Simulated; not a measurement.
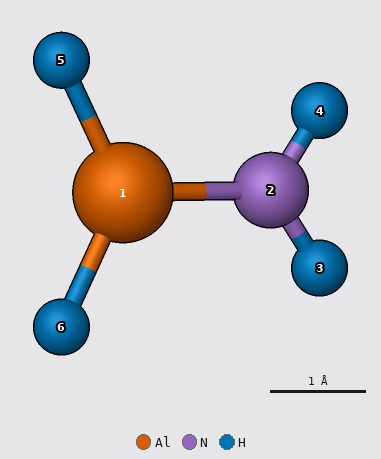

**Figure 1.** The input geometry (ball-and-stick view, seen at a tilt; atoms are numbered from 1 in the order of the input). Sticks mark near contacts.

Molecular dynamics, with input and output: AlNH4 (part 1 of 5)

- system: AlNH4
- method: RKS r2SCAN-D4/def2-SVP

It belongs to a series of runs on one base structure; here: dynamics from the start. Figures and captions count atoms from 1; the log counts them from 0 in places.

Input file
```yaml
crystal:
  periodic: [false, false, false]
  atoms:
    - { symbol: Al, position_ang: [0.0, 0.0, 0.04016] }
    - { symbol: "N", position_ang: [0.0, 0.0, 1.814117] }
    - { symbol: H, position_ang: [-0.825817, -0.073201, 2.400985] }
    - { symbol: H, position_ang: [0.825817, 0.073201, 2.400985] }
    - { symbol: H, position_ang: [1.399218, 0.124209, -0.698124] }
    - { symbol: H, position_ang: [-1.399218, -0.124209, -0.698124] }
basis:
  gaussian: { orbitals: def2-SVP }
hamiltonian:
  xc: r2scan
  dispersion: d4
md:
  timestep: 0.25
  n_steps: 166
  ensemble: nvt_nose_hoover
  temperature: 700.0
  initial_velocities: maxwell_boltzmann
  seed: 624631
  nose_hoover: { tau: 100.0, chain_length: 1 }
  temperature_schedule:
    - { n_steps: 41, end_temperature: 700.0 }
    - { n_steps: 125, end_temperature: 2100.0 }
```

Machine: 1 thread of Arm Neoverse V1, 24 GiB of memory available, shared host.

Command:
```bash
dft run input.yaml --threads 1 --pin off --max-ram 2048MiB --backend cpu --events-out ev --progress --plain --runs-dir out
```

The program's output
```
Engine: dft, aarch64-unknown-linux-gnu
Functional definition: r2SCAN
  parameter k0 = 0.174
  parameter k1 = 0.065
  parameter a1 = 4.9479
  exchange = r2scan_x(k0 = k0, k1 = k1, a1 = a1)
  correlation = r2scan_c
597 factors; their error is unknown
mean field evaluation 1: about -8140.4364 eV, gradient 5.9e1 eV
mean field evaluation 2: about -8107.6437 eV, gradient 1.1e2 eV
mean field evaluation 4: about -8147.6825 eV, gradient 2.4e0 eV
mean field evaluation 8: about -8147.6774 eV, gradient 3.9e-2 eV
mean field -8147.67738888 eV, -299.4216213474 hartree, gradient 4.8e-6 eV, S^2 0.000000; 0 other end points of the search recorded, 0 dependent functions left out
the calculation of the forces begins
reference -8147.67739921 eV, -299.4216217269 hartree; 12, 12 occupied and 40, 40 virtual orbitals, 597 factors
md step     0: t =     0.00 fs  T =   700.0 K (target 700.0 K)  F+E_penalty+E_count = -8147.69190366 eV  E_kin = 0.361928 eV  conserved = -8147.32997566 eV  (25 SCF iters)
these checks for a lower state are left out or cut short: starts, cluster_reference, orbital_swaps, neighbouring_geometries, increment
597 factors; their error is unknown
mean field evaluation 16: about -8147.7001 eV, gradient 6.2e-1 eV
mean field -8147.67440726 eV, -299.4215117748 hartree, gradient 9.1e-6 eV, S^2 0.000000; 0 other end points of the search recorded, 0 dependent functions left out
the calculation of the forces begins
reference -8147.67441759 eV, -299.4215121544 hartree; 12, 12 occupied and 40, 40 virtual orbitals, 597 factors
md step     1: t =     0.25 fs  T =   694.3 K (target 700.0 K)  F+E_penalty+E_count = -8147.68892219 eV  E_kin = 0.358992 eV  conserved = -8147.32993026 eV  (26 SCF iters)
[... from here on the SCF iterations and repeated set-up lines of each step are left out, up to the last step ...]
md step     2: t =     0.50 fs  T =   677.7 K (target 700.0 K)  F+E_penalty+E_count = -8147.68028189 eV  E_kin = 0.350424 eV  conserved = -8147.32985844 eV  (26 SCF iters)
md step     3: t =     0.75 fs  T =   652.3 K (target 700.0 K)  F+E_penalty+E_count = -8147.66702327 eV  E_kin = 0.337252 eV  conserved = -8147.32977131 eV  (26 SCF iters)
md step     4: t =     1.00 fs  T =   620.4 K (target 700.0 K)  F+E_penalty+E_count = -8147.65045288 eV  E_kin = 0.320775 eV  conserved = -8147.32967876 eV  (26 SCF iters)
md step     5: t =     1.25 fs  T =   584.9 K (target 700.0 K)  F+E_penalty+E_count = -8147.63198736 eV  E_kin = 0.302400 eV  conserved = -8147.32958871 eV  (26 SCF iters)
md step     6: t =     1.50 fs  T =   548.4 K (target 700.0 K)  F+E_penalty+E_count = -8147.61302488 eV  E_kin = 0.283521 eV  conserved = -8147.32950709 eV  (26 SCF iters)
md step     7: t =     1.75 fs  T =   513.3 K (target 700.0 K)  F+E_penalty+E_count = -8147.59484695 eV  E_kin = 0.265414 eV  conserved = -8147.32943792 eV  (26 SCF iters)
md step     8: t =     2.00 fs  T =   481.9 K (target 700.0 K)  F+E_penalty+E_count = -8147.57854870 eV  E_kin = 0.249173 eV  conserved = -8147.32938386 eV  (26 SCF iters)
md step     9: t =     2.25 fs  T =   455.8 K (target 700.0 K)  F+E_penalty+E_count = -8147.56499193 eV  E_kin = 0.235657 eV  conserved = -8147.32934655 eV  (26 SCF iters)
md step    10: t =     2.50 fs  T =   436.1 K (target 700.0 K)  F+E_penalty+E_count = -8147.55477547 eV  E_kin = 0.225465 eV  conserved = -8147.32932676 eV  (26 SCF iters)
md step    11: t =     2.75 fs  T =   423.4 K (target 700.0 K)  F+E_penalty+E_count = -8147.54821870 eV  E_kin = 0.218915 eV  conserved = -8147.32932492 eV  (26 SCF iters)
md step    12: t =     3.00 fs  T =   417.8 K (target 700.0 K)  F+E_penalty+E_count = -8147.54535403 eV  E_kin = 0.216041 eV  conserved = -8147.32934098 eV  (26 SCF iters)
md step    13: t =     3.25 fs  T =   418.9 K (target 700.0 K)  F+E_penalty+E_count = -8147.54592802 eV  E_kin = 0.216588 eV  conserved = -8147.32937444 eV  (26 SCF iters)
md step    14: t =     3.50 fs  T =   425.6 K (target 700.0 K)  F+E_penalty+E_count = -8147.54941127 eV  E_kin = 0.220030 eV  conserved = -8147.32942416 eV  (26 SCF iters)
md step    15: t =     3.75 fs  T =   436.3 K (target 700.0 K)  F+E_penalty+E_count = -8147.55501987 eV  E_kin = 0.225585 eV  conserved = -8147.32948806 eV  (26 SCF iters)
md step    16: t =     4.00 fs  T =   449.2 K (target 700.0 K)  F+E_penalty+E_count = -8147.56175263 eV  E_kin = 0.232254 eV  conserved = -8147.32956280 eV  (26 SCF iters)
md step    17: t =     4.25 fs  T =   462.0 K (target 700.0 K)  F+E_penalty+E_count = -8147.56844898 eV  E_kin = 0.238882 eV  conserved = -8147.32964337 eV  (27 SCF iters)
md step    18: t =     4.50 fs  T =   472.4 K (target 700.0 K)  F+E_penalty+E_count = -8147.57387305 eV  E_kin = 0.244241 eV  conserved = -8147.32972281 eV  (27 SCF iters)
md step    19: t =     4.75 fs  T =   478.0 K (target 700.0 K)  F+E_penalty+E_count = -8147.57682665 eV  E_kin = 0.247140 eV  conserved = -8147.32979231 eV  (25 SCF iters)
md step    20: t =     5.00 fs  T =   476.9 K (target 700.0 K)  F+E_penalty+E_count = -8147.57628955 eV  E_kin = 0.246569 eV  conserved = -8147.32984167 eV  (27 SCF iters)
md step    21: t =     5.25 fs  T =   467.8 K (target 700.0 K)  F+E_penalty+E_count = -8147.57157783 eV  E_kin = 0.241856 eV  conserved = -8147.32986062 eV  (26 SCF iters)
md step    22: t =     5.50 fs  T =   450.3 K (target 700.0 K)  F+E_penalty+E_count = -8147.56249947 eV  E_kin = 0.232814 eV  conserved = -8147.32984085 eV  (26 SCF iters)
md step    23: t =     5.75 fs  T =   425.2 K (target 700.0 K)  F+E_penalty+E_count = -8147.54947533 eV  E_kin = 0.219870 eV  conserved = -8147.32977866 eV  (26 SCF iters)
md step    24: t =     6.00 fs  T =   394.7 K (target 700.0 K)  F+E_penalty+E_count = -8147.53358541 eV  E_kin = 0.204099 eV  conserved = -8147.32967757 eV  (26 SCF iters)
md step    25: t =     6.25 fs  T =   362.0 K (target 700.0 K)  F+E_penalty+E_count = -8147.51650198 eV  E_kin = 0.187160 eV  conserved = -8147.32954993 eV  (26 SCF iters)
md step    26: t =     6.50 fs  T =   330.9 K (target 700.0 K)  F+E_penalty+E_count = -8147.50028773 eV  E_kin = 0.171096 eV  conserved = -8147.32941655 eV  (26 SCF iters)
md step    27: t =     6.75 fs  T =   305.6 K (target 700.0 K)  F+E_penalty+E_count = -8147.48707003 eV  E_kin = 0.158009 eV  conserved = -8147.32930277 eV  (26 SCF iters)
md step    28: t =     7.00 fs  T =   289.5 K (target 700.0 K)  F+E_penalty+E_count = -8147.47864797 eV  E_kin = 0.149673 eV  conserved = -8147.32923274 eV  (26 SCF iters)
md step    29: t =     7.25 fs  T =   284.6 K (target 700.0 K)  F+E_penalty+E_count = -8147.47612199 eV  E_kin = 0.147175 eV  conserved = -8147.32922257 eV  (26 SCF iters)
md step    30: t =     7.50 fs  T =   291.4 K (target 700.0 K)  F+E_penalty+E_count = -8147.47964762 eV  E_kin = 0.150666 eV  conserved = -8147.32927561 eV  (26 SCF iters)
md step    31: t =     7.75 fs  T =   308.1 K (target 700.0 K)  F+E_penalty+E_count = -8147.48838569 eV  E_kin = 0.159318 eV  conserved = -8147.32938112 eV  (26 SCF iters)
md step    32: t =     8.00 fs  T =   331.7 K (target 700.0 K)  F+E_penalty+E_count = -8147.50066529 eV  E_kin = 0.171484 eV  conserved = -8147.32951779 eV  (26 SCF iters)
md step    33: t =     8.25 fs  T =   357.8 K (target 700.0 K)  F+E_penalty+E_count = -8147.51430971 eV  E_kin = 0.185012 eV  conserved = -8147.32965989 eV  (26 SCF iters)
md step    34: t =     8.50 fs  T =   382.3 K (target 700.0 K)  F+E_penalty+E_count = -8147.52703293 eV  E_kin = 0.197640 eV  conserved = -8147.32978386 eV  (26 SCF iters)
md step    35: t =     8.75 fs  T =   401.0 K (target 700.0 K)  F+E_penalty+E_count = -8147.53680751 eV  E_kin = 0.207356 eV  conserved = -8147.32987312 eV  (26 SCF iters)
md step    36: t =     9.00 fs  T =   411.3 K (target 700.0 K)  F+E_penalty+E_count = -8147.54213008 eV  E_kin = 0.212666 eV  conserved = -8147.32991981 eV  (26 SCF iters)
md step    37: t =     9.25 fs  T =   411.4 K (target 700.0 K)  F+E_penalty+E_count = -8147.54215395 eV  E_kin = 0.212721 eV  conserved = -8147.32992430 eV  (26 SCF iters)
md step    38: t =     9.50 fs  T =   401.0 K (target 700.0 K)  F+E_penalty+E_count = -8147.53669608 eV  E_kin = 0.207330 eV  conserved = -8147.32989276 eV  (26 SCF iters)
md step    39: t =     9.75 fs  T =   380.8 K (target 700.0 K)  F+E_penalty+E_count = -8147.52615181 eV  E_kin = 0.196880 eV  conserved = -8147.32983442 eV  (23 SCF iters)
md step    40: t =    10.00 fs  T =   352.4 K (target 700.0 K)  F+E_penalty+E_count = -8147.51135827 eV  E_kin = 0.182196 eV  conserved = -8147.32975909 eV  (27 SCF iters)
md step    41: t =    10.25 fs  T =   318.0 K (target 700.0 K)  F+E_penalty+E_count = -8147.49344360 eV  E_kin = 0.164397 eV  conserved = -8147.32967593 eV  (27 SCF iters)
md step    42: t =    10.50 fs  T =   280.0 K (target 705.6 K)  F+E_penalty+E_count = -8147.47368500 eV  E_kin = 0.144753 eV  conserved = -8147.32959190 eV  (27 SCF iters)
md step    43: t =    10.75 fs  T =   240.9 K (target 716.8 K)  F+E_penalty+E_count = -8147.45339097 eV  E_kin = 0.124565 eV  conserved = -8147.32951277 eV  (27 SCF iters)
md step    44: t =    11.00 fs  T =   203.2 K (target 728.0 K)  F+E_penalty+E_count = -8147.43380813 eV  E_kin = 0.105077 eV  conserved = -8147.32944250 eV  (27 SCF iters)
md step    45: t =    11.25 fs  T =   169.0 K (target 739.2 K)  F+E_penalty+E_count = -8147.41605344 eV  E_kin = 0.087402 eV  conserved = -8147.32938382 eV  (28 SCF iters)
md step    46: t =    11.50 fs  T =   140.2 K (target 750.4 K)  F+E_penalty+E_count = -8147.40106578 eV  E_kin = 0.072478 eV  conserved = -8147.32933864 eV  (28 SCF iters)
md step    47: t =    11.75 fs  T =   118.0 K (target 761.6 K)  F+E_penalty+E_count = -8147.38957097 eV  E_kin = 0.061030 eV  conserved = -8147.32930790 eV  (28 SCF iters)
md step    48: t =    12.00 fs  T =   103.6 K (target 772.8 K)  F+E_penalty+E_count = -8147.38205855 eV  E_kin = 0.053546 eV  conserved = -8147.32929359 eV  (28 SCF iters)
md step    49: t =    12.25 fs  T =    97.2 K (target 784.0 K)  F+E_penalty+E_count = -8147.37876038 eV  E_kin = 0.050259 eV  conserved = -8147.32929606 eV  (29 SCF iters)
md step    50: t =    12.50 fs  T =    98.9 K (target 795.2 K)  F+E_penalty+E_count = -8147.37963947 eV  E_kin = 0.051132 eV  conserved = -8147.32931582 eV  (28 SCF iters)
md step    51: t =    12.75 fs  T =   108.0 K (target 806.4 K)  F+E_penalty+E_count = -8147.38438353 eV  E_kin = 0.055854 eV  conserved = -8147.32935280 eV  (28 SCF iters)
md step    52: t =    13.00 fs  T =   123.5 K (target 817.6 K)  F+E_penalty+E_count = -8147.39240874 eV  E_kin = 0.063844 eV  conserved = -8147.32940611 eV  (28 SCF iters)
md step    53: t =    13.25 fs  T =   143.6 K (target 828.8 K)  F+E_penalty+E_count = -8147.40287813 eV  E_kin = 0.074267 eV  conserved = -8147.32947362 eV  (29 SCF iters)
md step    54: t =    13.50 fs  T =   166.5 K (target 840.0 K)  F+E_penalty+E_count = -8147.41473973 eV  E_kin = 0.086076 eV  conserved = -8147.32955152 eV  (27 SCF iters)
md step    55: t =    13.75 fs  T =   189.7 K (target 851.2 K)  F+E_penalty+E_count = -8147.42679081 eV  E_kin = 0.098074 eV  conserved = -8147.32963425 eV  (27 SCF iters)
md step    56: t =    14.00 fs  T =   210.8 K (target 862.4 K)  F+E_penalty+E_count = -8147.43777115 eV  E_kin = 0.109009 eV  conserved = -8147.32971399 eV  (25 SCF iters)
md step    57: t =    14.25 fs  T =   227.6 K (target 873.6 K)  F+E_penalty+E_count = -8147.44648757 eV  E_kin = 0.117697 eV  conserved = -8147.32978126 eV  (27 SCF iters)
md step    58: t =    14.50 fs  T =   238.2 K (target 884.8 K)  F+E_penalty+E_count = -8147.45196283 eV  E_kin = 0.123171 eV  conserved = -8147.32982566 eV  (26 SCF iters)
md step    59: t =    14.75 fs  T =   241.4 K (target 896.0 K)  F+E_penalty+E_count = -8147.45359467 eV  E_kin = 0.124836 eV  conserved = -8147.32983756 eV  (26 SCF iters)
md step    60: t =    15.00 fs  T =   237.1 K (target 907.2 K)  F+E_penalty+E_count = -8147.45129994 eV  E_kin = 0.122614 eV  conserved = -8147.32981084 eV  (27 SCF iters)
md step    61: t =    15.25 fs  T =   226.3 K (target 918.4 K)  F+E_penalty+E_count = -8147.44560510 eV  E_kin = 0.117031 eV  conserved = -8147.32974379 eV  (26 SCF iters)
md step    62: t =    15.50 fs  T =   211.2 K (target 929.6 K)  F+E_penalty+E_count = -8147.43765114 eV  E_kin = 0.109222 eV  conserved = -8147.32964377 eV  (26 SCF iters)
md step    63: t =    15.75 fs  T =   195.0 K (target 940.8 K)  F+E_penalty+E_count = -8147.42907425 eV  E_kin = 0.100804 eV  conserved = -8147.32952602 eV  (26 SCF iters)
md step    64: t =    16.00 fs  T =   181.1 K (target 952.0 K)  F+E_penalty+E_count = -8147.42176310 eV  E_kin = 0.093647 eV  conserved = -8147.32941224 eV  (26 SCF iters)
md step    65: t =    16.25 fs  T =   173.2 K (target 963.2 K)  F+E_penalty+E_count = -8147.41752101 eV  E_kin = 0.089530 eV  conserved = -8147.32932597 eV  (27 SCF iters)
md step    66: t =    16.50 fs  T =   173.7 K (target 974.4 K)  F+E_penalty+E_count = -8147.41770319 eV  E_kin = 0.089790 eV  conserved = -8147.32928635 eV  (27 SCF iters)
md step    67: t =    16.75 fs  T =   183.8 K (target 985.6 K)  F+E_penalty+E_count = -8147.42292182 eV  E_kin = 0.095032 eV  conserved = -8147.32930337 eV  (27 SCF iters)
md step    68: t =    17.00 fs  T =   203.1 K (target 996.8 K)  F+E_penalty+E_count = -8147.43289965 eV  E_kin = 0.104985 eV  conserved = -8147.32937347 eV  (27 SCF iters)
md step    69: t =    17.25 fs  T =   229.3 K (target 1008.0 K)  F+E_penalty+E_count = -8147.44652020 eV  E_kin = 0.118549 eV  conserved = -8147.32948180 eV  (27 SCF iters)
md step    70: t =    17.50 fs  T =   259.2 K (target 1019.2 K)  F+E_penalty+E_count = -8147.46205462 eV  E_kin = 0.134018 eV  conserved = -8147.32960631 eV  (28 SCF iters)
md step    71: t =    17.75 fs  T =   289.0 K (target 1030.4 K)  F+E_penalty+E_count = -8147.47750009 eV  E_kin = 0.149414 eV  conserved = -8147.32972392 eV  (28 SCF iters)
md step    72: t =    18.00 fs  T =   314.9 K (target 1041.6 K)  F+E_penalty+E_count = -8147.49093723 eV  E_kin = 0.162835 eV  conserved = -8147.32981607 eV  (28 SCF iters)
md step    73: t =    18.25 fs  T =   334.1 K (target 1052.8 K)  F+E_penalty+E_count = -8147.50082375 eV  E_kin = 0.172750 eV  conserved = -8147.32987155 eV  (28 SCF iters)
md step    74: t =    18.50 fs  T =   344.6 K (target 1064.0 K)  F+E_penalty+E_count = -8147.50617575 eV  E_kin = 0.178175 eV  conserved = -8147.32988746 eV  (27 SCF iters)
md step    75: t =    18.75 fs  T =   345.7 K (target 1075.2 K)  F+E_penalty+E_count = -8147.50662531 eV  E_kin = 0.178736 eV  conserved = -8147.32986733 eV  (24 SCF iters)
md step    76: t =    19.00 fs  T =   337.7 K (target 1086.4 K)  F+E_penalty+E_count = -8147.50237666 eV  E_kin = 0.174629 eV  conserved = -8147.32981873 eV  (28 SCF iters)
md step    77: t =    19.25 fs  T =   322.0 K (target 1097.6 K)  F+E_penalty+E_count = -8147.49409619 eV  E_kin = 0.166507 eV  conserved = -8147.32975102 eV  (28 SCF iters)
md step    78: t =    19.50 fs  T =   300.5 K (target 1108.8 K)  F+E_penalty+E_count = -8147.48277221 eV  E_kin = 0.155347 eV  conserved = -8147.32967324 eV  (28 SCF iters)
md step    79: t =    19.75 fs  T =   275.2 K (target 1120.0 K)  F+E_penalty+E_count = -8147.46957412 eV  E_kin = 0.142311 eV  conserved = -8147.32959311 eV  (28 SCF iters)
md step    80: t =    20.00 fs  T =   248.8 K (target 1131.2 K)  F+E_penalty+E_count = -8147.45572907 eV  E_kin = 0.128618 eV  conserved = -8147.32951672 eV  (28 SCF iters)
md step    81: t =    20.25 fs  T =   223.3 K (target 1142.4 K)  F+E_penalty+E_count = -8147.44242290 eV  E_kin = 0.115450 eV  conserved = -8147.32944846 eV  (28 SCF iters)
md step    82: t =    20.50 fs  T =   200.9 K (target 1153.6 K)  F+E_penalty+E_count = -8147.43072635 eV  E_kin = 0.103874 eV  conserved = -8147.32939131 eV  (28 SCF iters)
md step    83: t =    20.75 fs  T =   183.3 K (target 1164.8 K)  F+E_penalty+E_count = -8147.42154294 eV  E_kin = 0.094793 eV  conserved = -8147.32934730 eV  (28 SCF iters)
md step    84: t =    21.00 fs  T =   172.0 K (target 1176.0 K)  F+E_penalty+E_count = -8147.41557271 eV  E_kin = 0.088908 eV  conserved = -8147.32931774 eV  (21 SCF iters)
md step    85: t =    21.25 fs  T =   167.7 K (target 1187.2 K)  F+E_penalty+E_count = -8147.41328753 eV  E_kin = 0.086690 eV  conserved = -8147.32930360 eV  (21 SCF iters)
md step    86: t =    21.50 fs  T =   170.9 K (target 1198.4 K)  F+E_penalty+E_count = -8147.41491399 eV  E_kin = 0.088369 eV  conserved = -8147.32930550 eV  (21 SCF iters)
md step    87: t =    21.75 fs  T =   181.6 K (target 1209.6 K)  F+E_penalty+E_count = -8147.42042241 eV  E_kin = 0.093917 eV  conserved = -8147.32932380 eV  (28 SCF iters)
md step    88: t =    22.00 fs  T =   199.3 K (target 1220.8 K)  F+E_penalty+E_count = -8147.42952191 eV  E_kin = 0.103045 eV  conserved = -8147.32935844 eV  (28 SCF iters)
md step    89: t =    22.25 fs  T =   222.8 K (target 1232.0 K)  F+E_penalty+E_count = -8147.44166362 eV  E_kin = 0.115208 eV  conserved = -8147.32940867 eV  (28 SCF iters)
md step    90: t =    22.50 fs  T =   250.7 K (target 1243.2 K)  F+E_penalty+E_count = -8147.45605562 eV  E_kin = 0.129617 eV  conserved = -8147.32947277 eV  (28 SCF iters)
md step    91: t =    22.75 fs  T =   281.0 K (target 1254.4 K)  F+E_penalty+E_count = -8147.47169445 eV  E_kin = 0.145273 eV  conserved = -8147.32954764 eV  (28 SCF iters)
md step    92: t =    23.00 fs  T =   311.4 K (target 1265.6 K)  F+E_penalty+E_count = -8147.48741874 eV  E_kin = 0.161022 eV  conserved = -8147.32962842 eV  (27 SCF iters)
md step    93: t =    23.25 fs  T =   339.7 K (target 1276.8 K)  F+E_penalty+E_count = -8147.50198993 eV  E_kin = 0.175629 eV  conserved = -8147.32970832 eV  (25 SCF iters)
md step    94: t =    23.50 fs  T =   363.4 K (target 1288.0 K)  F+E_penalty+E_count = -8147.51420241 eV  E_kin = 0.187899 eV  conserved = -8147.32977870 eV  (27 SCF iters)
md step    95: t =    23.75 fs  T =   380.6 K (target 1299.2 K)  F+E_penalty+E_count = -8147.52302049 eV  E_kin = 0.196803 eV  conserved = -8147.32982960 eV  (27 SCF iters)
md step    96: t =    24.00 fs  T =   390.0 K (target 1310.4 K)  F+E_penalty+E_count = -8147.52773245 eV  E_kin = 0.201637 eV  conserved = -8147.32985113 eV  (27 SCF iters)
md step    97: t =    24.25 fs  T =   391.0 K (target 1321.6 K)  F+E_penalty+E_count = -8147.52809954 eV  E_kin = 0.202166 eV  conserved = -8147.32983564 eV  (27 SCF iters)
md step    98: t =    24.50 fs  T =   384.4 K (target 1332.8 K)  F+E_penalty+E_count = -8147.52446739 eV  E_kin = 0.198737 eV  conserved = -8147.32978013 eV  (27 SCF iters)
md step    99: t =    24.75 fs  T =   371.9 K (target 1344.0 K)  F+E_penalty+E_count = -8147.51780233 eV  E_kin = 0.192310 eV  conserved = -8147.32968864 eV  (27 SCF iters)
md step   100: t =    25.00 fs  T =   356.6 K (target 1355.2 K)  F+E_penalty+E_count = -8147.50961795 eV  E_kin = 0.184383 eV  conserved = -8147.32957366 eV  (27 SCF iters)
md step   101: t =    25.25 fs  T =   341.9 K (target 1366.4 K)  F+E_penalty+E_count = -8147.50177418 eV  E_kin = 0.176796 eV  conserved = -8147.32945497 eV  (27 SCF iters)
```

The r2SCAN-D4/def2-SVP dynamics run behind this (6 atoms in its input) took 5.2 min of wall time on one thread of Arm Neoverse V1. The machine was shared, and the program was a development build.
